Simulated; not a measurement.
## Electronic structure of CBr₃F in real space

Input

```
crystal:
  periodic: [false, false, false]
  atoms:
    - {symbol: F, position_ang: [1.207088, -0.793218, 0.071159]}
    - {symbol: C, position_ang: [0.093649, -0.069168, -0.002688]}
    - {symbol: Br, position_ang: [-0.962864, -0.411704, 1.578692]}
    - {symbol: Br, position_ang: [-0.872938, -0.596932, -1.590590]}
    - {symbol: Br, position_ang: [0.584964, 1.797321, -0.098072]}
basis:
  gaussian: {orbitals: def2-TZVPP}
hamiltonian: {xc: pbe0, dispersion: d4}
output: {orbitals: {seedname: orbitals}}
```

Run with:

```sh
dft run in.yaml --threads 4 --pin off --events-out ev --progress --plain --max-ram 10444MiB
```

Geometry: PBE0-D4/def2-TZVP.

Level of theory: RKS PBE0-D4/def2-TZVPP.

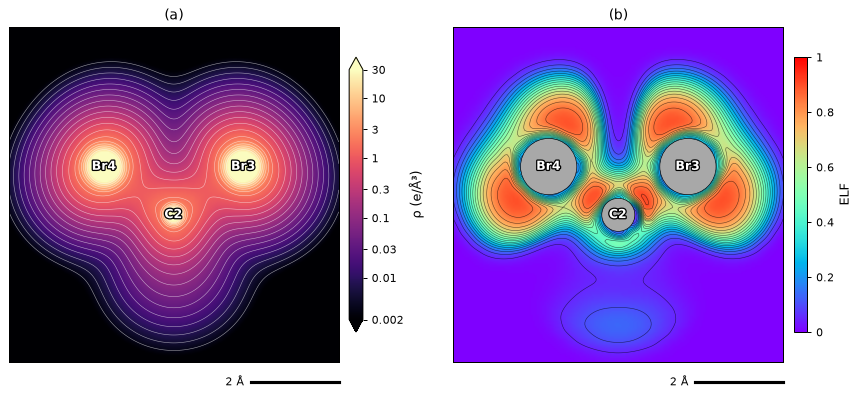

Figure 1. (a) total electron density; (b) electron localisation function on the plane of atoms Br3, C2 and Br4. Grey discs cover the atomic cores in the ELF map.

Q: What do the fields say about this system?

A:
- Atoms in the plane: C and Br.
- C–Br (1.93 Å): ρ at the midpoint is about 1.1 e/Å³; the ELF peaks at about 0.90 between the atoms (a shared electron pair).
- The ELF also peaks beside Br4 and Br3, away from the bonds: lone-pair regions.

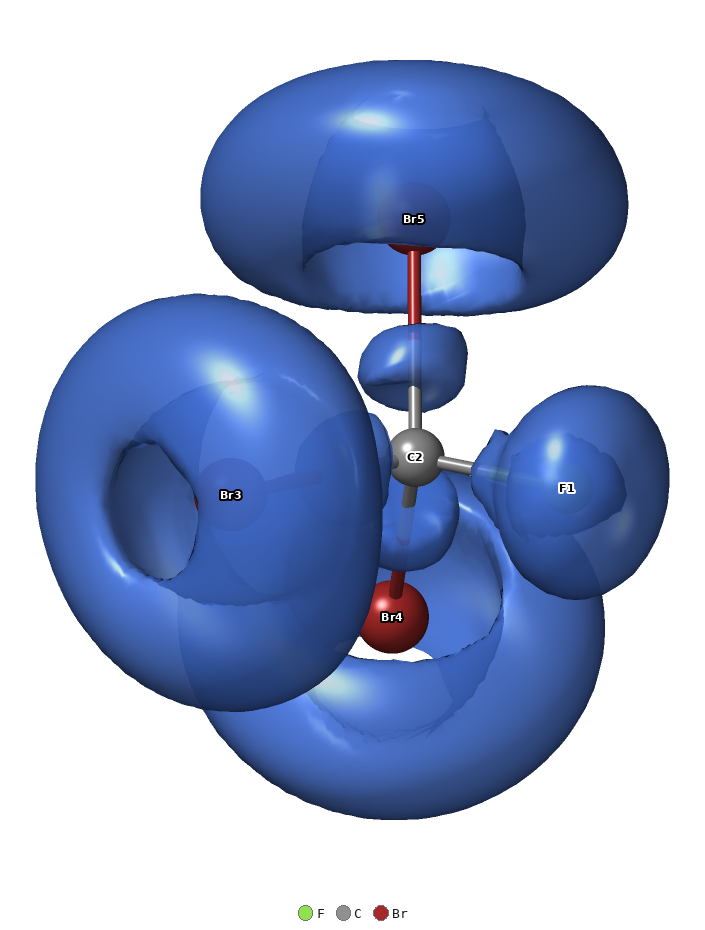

Figure 2. Isosurface of the ELF at 0.75 (blue), seen at an oblique angle. Only the valence region is drawn (cores and ρ < 0.01 e/Å³ removed).

Q: Where are the electrons localised?

A: The ELF exceeds this value in three regions between bonded Br–C atoms (shared pairs), one region on F in which the atom's valence shell and bonds are merged and three rings or bowls of non-bonding electrons around Br. Along the contacts the grid gives the following. C–F (1.33 Å): the ELF peaks at about 0.85 between the atoms; a shared but strongly polarised pair.

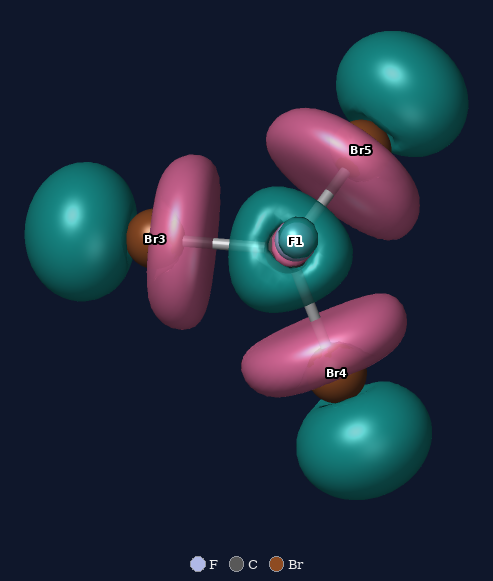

Figure 3. One frontier orbital at ±0.1 Å⁻³ᐟ² (teal and pink are the two phases), seen across its widest extent.

Q: Which orbital is it: HOMO or LUMO?

A: The LUMO, at −2.20 eV. It lies mainly on Br3 (about 25 %), Br4 (about 25 %), Br5 (about 25 %) and C2 (about 25 %).

A run of the PBE0-D4/def2-TZVPP single point behind this (5 atoms in its input) took 3.7 s of wall time on 4 threads of Arm Neoverse V2. The host was shared, so the time is rough. The program was a development build.
